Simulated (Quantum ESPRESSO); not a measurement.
# Projected density-of-states run, with input and output: Mg₆Au (part 1 of 4)

Mg₆Au (Pm-3m, 7 atoms in the cell), computed with Kohn-Sham DFT of a periodic cell, PBEsol, GBRV 1.5 PBEsol, no spin polarisation (Quantum ESPRESSO 7.5).

The structure was made by swapping elements on the sites of another compound; it need not be a known phase.

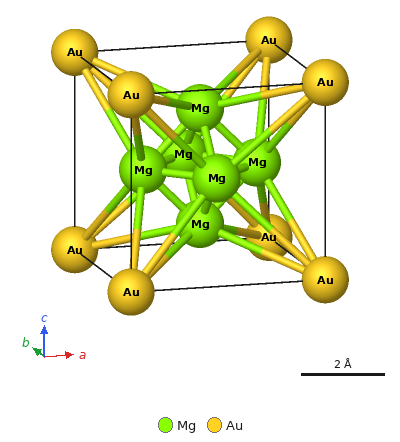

*The input geometry (ball-and-stick view of the cell of the calculation, seen slightly off an axis). An atom can appear more than once, as a periodic image.*

### Input file
```
&CONTROL
  calculation = 'scf'
  prefix = 'pwscf'
  outdir = './tmp'
  pseudo_dir = './pseudo'
  tprnfor = .true.
  tstress = .true.
  disk_io = 'low'
  verbosity = 'high'
/
&SYSTEM
  ibrav = 0
  nat = 7
  ntyp = 2
  ecutwfc = 45
  ecutrho = 360
  nbnd = 47
  occupations = 'smearing'
  smearing = 'mv'
  degauss = 0.00367493
/
&ELECTRONS
  conv_thr = 1.4d-09
  electron_maxstep = 120
  mixing_beta = 0.5
/
ATOMIC_SPECIES
Mg    24.3050 mg_pbesol_v1.4.uspp.F.UPF
Au   196.9666 au_pbesol_v1.uspp.F.UPF
CELL_PARAMETERS angstrom
   4.9191641400    0.0000000000    0.0000000000
   0.0000000000    4.9191641400    0.0000000000
   0.0000000000    0.0000000000    4.9191641400
ATOMIC_POSITIONS angstrom
Mg     2.4595820700    2.4595820700    1.0182669770
Mg     2.4595820700    2.4595820700    3.9008971630
Mg     1.0182669770    2.4595820700    2.4595820700
Mg     3.9008971630    2.4595820700    2.4595820700
Mg     2.4595820700    1.0182669770    2.4595820700
Mg     2.4595820700    3.9008971630    2.4595820700
Au     0.0000000000    0.0000000000    0.0000000000
K_POINTS automatic
6 6 6 0 0 0
```

### File nscf.in
```
&CONTROL
  calculation = 'nscf'
  prefix = 'pwscf'
  outdir = './tmp'
  pseudo_dir = './pseudo'
  disk_io = 'low'
/
&SYSTEM
  ibrav = 0
  nat = 7
  ntyp = 2
  ecutwfc = 45
  ecutrho = 360
  nbnd = 47
  occupations = 'tetrahedra_opt'
/
&ELECTRONS
  conv_thr = 1d-08
  electron_maxstep = 120
  mixing_beta = 0.5
/
ATOMIC_SPECIES
Mg    24.3050 mg_pbesol_v1.4.uspp.F.UPF
Au   196.9666 au_pbesol_v1.uspp.F.UPF
CELL_PARAMETERS angstrom
   4.9191641400    0.0000000000    0.0000000000
   0.0000000000    4.9191641400    0.0000000000
   0.0000000000    0.0000000000    4.9191641400
ATOMIC_POSITIONS angstrom
Mg     2.4595820700    2.4595820700    1.0182669770
Mg     2.4595820700    2.4595820700    3.9008971630
Mg     1.0182669770    2.4595820700    2.4595820700
Mg     3.9008971630    2.4595820700    2.4595820700
Mg     2.4595820700    1.0182669770    2.4595820700
Mg     2.4595820700    3.9008971630    2.4595820700
Au     0.0000000000    0.0000000000    0.0000000000
K_POINTS automatic
9 9 9 0 0 0
```

### File projwfc.in
```
&PROJWFC
  prefix = 'pwscf'
  outdir = './tmp'
  filpdos = 'p'
  Emin = -6
  Emax = 19
  DeltaE = 0.05
/
```

Hardware: 1 thread of Intel Xeon (Granite Rapids), 16 GiB of memory available, shared host.

Launch command:
```bash
OMP_NUM_THREADS=1 pw.x -in pw.in > pw.out
OMP_NUM_THREADS=1 pw.x -in nscf.in > nscf.out
OMP_NUM_THREADS=1 projwfc.x -in projwfc.in > projwfc.out
```

### Output
```
This program is part of the open-source Quantum ESPRESSO suite
     for quantum simulation of materials; please cite
         "P. Giannozzi et al., J. Phys.:Condens. Matter 21 395502 (2009);
         "P. Giannozzi et al., J. Phys.:Condens. Matter 29 465901 (2017);
         "P. Giannozzi et al., J. Chem. Phys. 152 154105 (2020);
          URL
     in publications or presentations arising from this work. More details at

     Message from routine setup:
     using ibrav=0 with symmetry is DISCOURAGED, use correct ibrav instead

     G-vector sticks info
     --------------------
     sticks:   dense  smooth     PW     G-vecs:    dense   smooth      PW
     Sum        2469    1229    365                92469    32675    5257

     Using Slab Decomposition

     bravais-lattice index     =            0
     lattice parameter (alat)  =       9.2959  a.u.
     unit-cell volume          =     803.2866 (a.u.)^3
     number of atoms/cell      =            7
     number of atomic types    =            2
     number of electrons       =        71.00
     number of Kohn-Sham states=           47
     kinetic-energy cutoff     =      45.0000  Ry
     charge density cutoff     =     360.0000  Ry
     scf convergence threshold =      1.4E-09
     mixing beta               =       0.5000
     number of iterations used =            8  plain     mixing
     Exchange-correlation= SLA  PW   PSX  PSC
                           (   1   4  10   8   0   0   0)

     celldm(1)=   9.295873  celldm(2)=   0.000000  celldm(3)=   0.000000
     celldm(4)=   0.000000  celldm(5)=   0.000000  celldm(6)=   0.000000

     crystal axes: (cart. coord. in units of alat)
               a(1) = (   1.000000   0.000000   0.000000 )
               a(2) = (   0.000000   1.000000   0.000000 )
               a(3) = (   0.000000   0.000000   1.000000 )

     reciprocal axes: (cart. coord. in units 2 pi/alat)
               b(1) = (  1.000000  0.000000  0.000000 )
               b(2) = (  0.000000  1.000000  0.000000 )
               b(3) = (  0.000000  0.000000  1.000000 )

     PseudoPot. # 1 for Mg read from file:
     mg_pbesol_v1.4.uspp.F.UPF
     Pseudo is Ultrasoft, Zval = 10.0
     Generated by new atomic code, or converted to UPF format
     Using radial grid of  821 points,  7 beta functions with:
                l(1) =   0
                l(2) =   0
                l(3) =   0
                l(4) =   1
                l(5) =   1
                l(6) =   2
                l(7) =   2
     Q(r) pseudized with  8 coefficients,  rinner =    1.200   1.200   1.200
                                                       1.200   1.200

     PseudoPot. # 2 for Au read from file:
     au_pbesol_v1.uspp.F.UPF
     Pseudo is Ultrasoft + core correction, Zval = 11.0
     Generated by new atomic code, or converted to UPF format
     Using radial grid of  985 points,  7 beta functions with:
                l(1) =   0
                l(2) =   0
                l(3) =   1
                l(4) =   1
                l(5) =   2
                l(6) =   2
                l(7) =   3
     Q(r) pseudized with  6 coefficients,  rinner =    1.900   1.900   1.900
                                                       1.900   1.900   1.900
                                                       1.900

     atomic species   valence    mass     pseudopotential
     Mg               10.00    24.30500     Mg( 1.00)
     Au               11.00   196.96660     Au( 1.00)

     48 Sym. Ops., with inversion, found

                                    s                        frac. trans.

      isym =  1     identity

 cryst.   s( 1) = (     1          0          0      )
                  (     0          1          0      )
                  (     0          0          1      )

 cart.    s( 1) = (  1.0000000  0.0000000  0.0000000 )
                  (  0.0000000  1.0000000  0.0000000 )
                  (  0.0000000  0.0000000  1.0000000 )

      isym =  2     180 deg rotation - cart. axis [0,0,1]

 cryst.   s( 2) = (    -1          0          0      )
                  (     0         -1          0      )
                  (     0          0          1      )

 cart.    s( 2) = ( -1.0000000  0.0000000  0.0000000 )
                  (  0.0000000 -1.0000000  0.0000000 )
                  (  0.0000000  0.0000000  1.0000000 )

      isym =  3     180 deg rotation - cart. axis [0,1,0]

 cryst.   s( 3) = (    -1          0          0      )
                  (     0          1          0      )
                  (     0          0         -1      )

 cart.    s( 3) = ( -1.0000000  0.0000000  0.0000000 )
                  (  0.0000000  1.0000000  0.0000000 )
                  (  0.0000000  0.0000000 -1.0000000 )

      isym =  4     180 deg rotation - cart. axis [1,0,0]

 cryst.   s( 4) = (     1          0          0      )
                  (     0         -1          0      )
                  (     0          0         -1      )

 cart.    s( 4) = (  1.0000000  0.0000000  0.0000000 )
                  (  0.0000000 -1.0000000  0.0000000 )
                  (  0.0000000  0.0000000 -1.0000000 )

      isym =  5     180 deg rotation - cart. axis [1,1,0]

 cryst.   s( 5) = (     0          1          0      )
                  (     1          0          0      )
                  (     0          0         -1      )

 cart.    s( 5) = (  0.0000000  1.0000000  0.0000000 )
                  (  1.0000000  0.0000000  0.0000000 )
                  (  0.0000000  0.0000000 -1.0000000 )

      isym =  6     180 deg rotation - cart. axis [1,-1,0]

 cryst.   s( 6) = (     0         -1          0      )
                  (    -1          0          0      )
                  (     0          0         -1      )

 cart.    s( 6) = (  0.0000000 -1.0000000  0.0000000 )
                  ( -1.0000000  0.0000000  0.0000000 )
                  (  0.0000000  0.0000000 -1.0000000 )

      isym =  7      90 deg rotation - cart. axis [0,0,-1]

 cryst.   s( 7) = (     0         -1          0      )
                  (     1          0          0      )
                  (     0          0          1      )

 cart.    s( 7) = (  0.0000000  1.0000000  0.0000000 )
                  ( -1.0000000  0.0000000  0.0000000 )
                  (  0.0000000  0.0000000  1.0000000 )

      isym =  8      90 deg rotation - cart. axis [0,0,1]

 cryst.   s( 8) = (     0          1          0      )
                  (    -1          0          0      )
                  (     0          0          1      )

 cart.    s( 8) = (  0.0000000 -1.0000000  0.0000000 )
                  (  1.0000000  0.0000000  0.0000000 )
                  (  0.0000000  0.0000000  1.0000000 )

      isym =  9     180 deg rotation - cart. axis [1,0,1]

 cryst.   s( 9) = (     0          0          1      )
                  (     0         -1          0      )
                  (     1          0          0      )

 cart.    s( 9) = (  0.0000000  0.0000000  1.0000000 )
                  (  0.0000000 -1.0000000  0.0000000 )
                  (  1.0000000  0.0000000  0.0000000 )

      isym = 10     180 deg rotation - cart. axis [-1,0,1]

 cryst.   s(10) = (     0          0         -1      )
                  (     0         -1          0      )
                  (    -1          0          0      )

 cart.    s(10) = (  0.0000000  0.0000000 -1.0000000 )
                  (  0.0000000 -1.0000000  0.0000000 )
                  ( -1.0000000  0.0000000  0.0000000 )

      isym = 11      90 deg rotation - cart. axis [0,1,0]

 cryst.   s(11) = (     0          0         -1      )
                  (     0          1          0      )
                  (     1          0          0      )

 cart.    s(11) = (  0.0000000  0.0000000  1.0000000 )
                  (  0.0000000  1.0000000  0.0000000 )
                  ( -1.0000000  0.0000000  0.0000000 )

      isym = 12      90 deg rotation - cart. axis [0,-1,0]

 cryst.   s(12) = (     0          0          1      )
                  (     0          1          0      )
                  (    -1          0          0      )

 cart.    s(12) = (  0.0000000  0.0000000 -1.0000000 )
                  (  0.0000000  1.0000000  0.0000000 )
                  (  1.0000000  0.0000000  0.0000000 )

      isym = 13     180 deg rotation - cart. axis [0,1,1]

 cryst.   s(13) = (    -1          0          0      )
                  (     0          0          1      )
                  (     0          1          0      )

 cart.    s(13) = ( -1.0000000  0.0000000  0.0000000 )
                  (  0.0000000  0.0000000  1.0000000 )
                  (  0.0000000  1.0000000  0.0000000 )

      isym = 14     180 deg rotation - cart. axis [0,1,-1]

 cryst.   s(14) = (    -1          0          0      )
                  (     0          0         -1      )
                  (     0         -1          0      )

 cart.    s(14) = ( -1.0000000  0.0000000  0.0000000 )
                  (  0.0000000  0.0000000 -1.0000000 )
                  (  0.0000000 -1.0000000  0.0000000 )

      isym = 15      90 deg rotation - cart. axis [-1,0,0]

 cryst.   s(15) = (     1          0          0      )
                  (     0          0         -1      )
                  (     0          1          0      )

 cart.    s(15) = (  1.0000000  0.0000000  0.0000000 )
                  (  0.0000000  0.0000000  1.0000000 )
                  (  0.0000000 -1.0000000  0.0000000 )

      isym = 16      90 deg rotation - cart. axis [1,0,0]

 cryst.   s(16) = (     1          0          0      )
                  (     0          0          1      )
                  (     0         -1          0      )

 cart.    s(16) = (  1.0000000  0.0000000  0.0000000 )
                  (  0.0000000  0.0000000 -1.0000000 )
                  (  0.0000000  1.0000000  0.0000000 )

      isym = 17     120 deg rotation - cart. axis [-1,-1,-1]

 cryst.   s(17) = (     0          0          1      )
                  (     1          0          0      )
                  (     0          1          0      )

 cart.    s(17) = (  0.0000000  1.0000000  0.0000000 )
                  (  0.0000000  0.0000000  1.0000000 )
                  (  1.0000000  0.0000000  0.0000000 )

      isym = 18     120 deg rotation - cart. axis [-1,1,1]

 cryst.   s(18) = (     0          0         -1      )
                  (    -1          0          0      )
                  (     0          1          0      )

 cart.    s(18) = (  0.0000000 -1.0000000  0.0000000 )
                  (  0.0000000  0.0000000  1.0000000 )
                  ( -1.0000000  0.0000000  0.0000000 )

      isym = 19     120 deg rotation - cart. axis [1,1,-1]

 cryst.   s(19) = (     0          0         -1      )
                  (     1          0          0      )
                  (     0         -1          0      )

 cart.    s(19) = (  0.0000000  1.0000000  0.0000000 )
                  (  0.0000000  0.0000000 -1.0000000 )
                  ( -1.0000000  0.0000000  0.0000000 )

      isym = 20     120 deg rotation - cart. axis [1,-1,1]

 cryst.   s(20) = (     0          0          1      )
                  (    -1          0          0      )
                  (     0         -1          0      )

 cart.    s(20) = (  0.0000000 -1.0000000  0.0000000 )
                  (  0.0000000  0.0000000 -1.0000000 )
                  (  1.0000000  0.0000000  0.0000000 )

      isym = 21     120 deg rotation - cart. axis [1,1,1]

 cryst.   s(21) = (     0          1          0      )
                  (     0          0          1      )
                  (     1          0          0      )

 cart.    s(21) = (  0.0000000  0.0000000  1.0000000 )
                  (  1.0000000  0.0000000  0.0000000 )
                  (  0.0000000  1.0000000  0.0000000 )

      isym = 22     120 deg rotation - cart. axis [-1,1,-1]

 cryst.   s(22) = (     0         -1          0      )
                  (     0          0         -1      )
                  (     1          0          0      )

 cart.    s(22) = (  0.0000000  0.0000000  1.0000000 )
                  ( -1.0000000  0.0000000  0.0000000 )
                  (  0.0000000 -1.0000000  0.0000000 )

      isym = 23     120 deg rotation - cart. axis [1,-1,-1]

 cryst.   s(23) = (     0         -1          0      )
                  (     0          0          1      )
                  (    -1          0          0      )

 cart.    s(23) = (  0.0000000  0.0000000 -1.0000000 )
                  ( -1.0000000  0.0000000  0.0000000 )
                  (  0.0000000  1.0000000  0.0000000 )

      isym = 24     120 deg rotation - cart. axis [-1,-1,1]

 cryst.   s(24) = (     0          1          0      )
                  (     0          0         -1      )
                  (    -1          0          0      )

 cart.    s(24) = (  0.0000000  0.0000000 -1.0000000 )
                  (  1.0000000  0.0000000  0.0000000 )
                  (  0.0000000 -1.0000000  0.0000000 )

      isym = 25     inversion

 cryst.   s(25) = (    -1          0          0      )
                  (     0         -1          0      )
                  (     0          0         -1      )

 cart.    s(25) = ( -1.0000000  0.0000000  0.0000000 )
                  (  0.0000000 -1.0000000  0.0000000 )
                  (  0.0000000  0.0000000 -1.0000000 )

      isym = 26     inv. 180 deg rotation - cart. axis [0,0,1]

 cryst.   s(26) = (     1          0          0      )
                  (     0          1          0      )
                  (     0          0         -1      )

 cart.    s(26) = (  1.0000000  0.0000000  0.0000000 )
                  (  0.0000000  1.0000000  0.0000000 )
                  (  0.0000000  0.0000000 -1.0000000 )

      isym = 27     inv. 180 deg rotation - cart. axis [0,1,0]

 cryst.   s(27) = (     1          0          0      )
                  (     0         -1          0      )
                  (     0          0          1      )

 cart.    s(27) = (  1.0000000  0.0000000  0.0000000 )
                  (  0.0000000 -1.0000000  0.0000000 )
                  (  0.0000000  0.0000000  1.0000000 )

      isym = 28     inv. 180 deg rotation - cart. axis [1,0,0]

 cryst.   s(28) = (    -1          0          0      )
                  (     0          1          0      )
                  (     0          0          1      )

 cart.    s(28) = ( -1.0000000  0.0000000  0.0000000 )
                  (  0.0000000  1.0000000  0.0000000 )
                  (  0.0000000  0.0000000  1.0000000 )

      isym = 29     inv. 180 deg rotation - cart. axis [1,1,0]

 cryst.   s(29) = (     0         -1          0      )
                  (    -1          0          0      )
                  (     0          0          1      )

 cart.    s(29) = (  0.0000000 -1.0000000  0.0000000 )
                  ( -1.0000000  0.0000000  0.0000000 )
                  (  0.0000000  0.0000000  1.0000000 )

      isym = 30     inv. 180 deg rotation - cart. axis [1,-1,0]

 cryst.   s(30) = (     0          1          0      )
                  (     1          0          0      )
                  (     0          0          1      )

 cart.    s(30) = (  0.0000000  1.0000000  0.0000000 )
                  (  1.0000000  0.0000000  0.0000000 )
                  (  0.0000000  0.0000000  1.0000000 )

      isym = 31     inv.  90 deg rotation - cart. axis [0,0,-1]

 cryst.   s(31) = (     0          1          0      )
                  (    -1          0          0      )
                  (     0          0         -1      )
```

Cost: the Quantum ESPRESSO run behind this (7 atoms in its input) took 2.1 min (wall time) on one thread of Intel Xeon 6975P-C (Granite Rapids). The machine was shared, so the time is rough.
